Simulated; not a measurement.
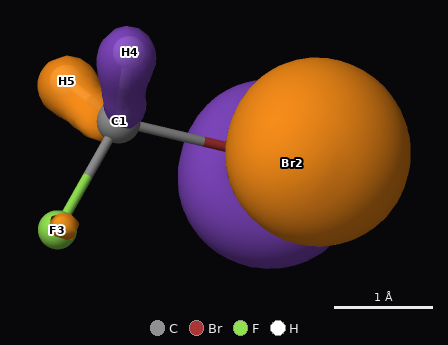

*CH₂BrF (SMILES FCBr). The HOMO at ±0.2 Å⁻³ᐟ² (orange and purple are the two phases), seen at a tilt.*

Geometry: PBE0-D4/def2-TZVP.

Method: isolated molecule in a Gaussian basis; Kohn-Sham density functional theory, functional PBE0.

The calculation's input:

```
crystal:
  periodic: [false, false, false]
  atoms:
    - {symbol: C, position_ang: [-0.519464, -0.451055, 0.758759]}
    - {symbol: Br, position_ang: [1.304012, 0.069683, 1.142756]}
    - {symbol: F, position_ang: [-0.551769, -1.645478, 0.127083]}
    - {symbol: H, position_ang: [-1.035003, -0.526189, 1.714116]}
    - {symbol: H, position_ang: [-0.938906, 0.317918, 0.113096]}
basis:
  gaussian:
    orbitals: def2-TZVPD
hamiltonian:
  xc: pbe0
output:
  forces: true
  orbitals: {seedname: orbitals}
```

Launched as:

```sh
dft run input.yaml --threads 2 --pin off --max-ram 4350MiB --events-out events.jsonl --progress --plain --runs-dir runs
```

Question: Describe this orbital and give its energy.

Answer: It lies mainly on Br2 (about 85 %) and C1 (about 5 %); largely a lone pair of Br2. Its energy is −8.32 eV.

Time and hardware: the run behind this (5 atoms in its input) needed 6.3 s on 2 threads of Intel Xeon at 2.5 GHz (Skylake/Cascade Lake). The host was shared, so the time is rough. The program was a development build.
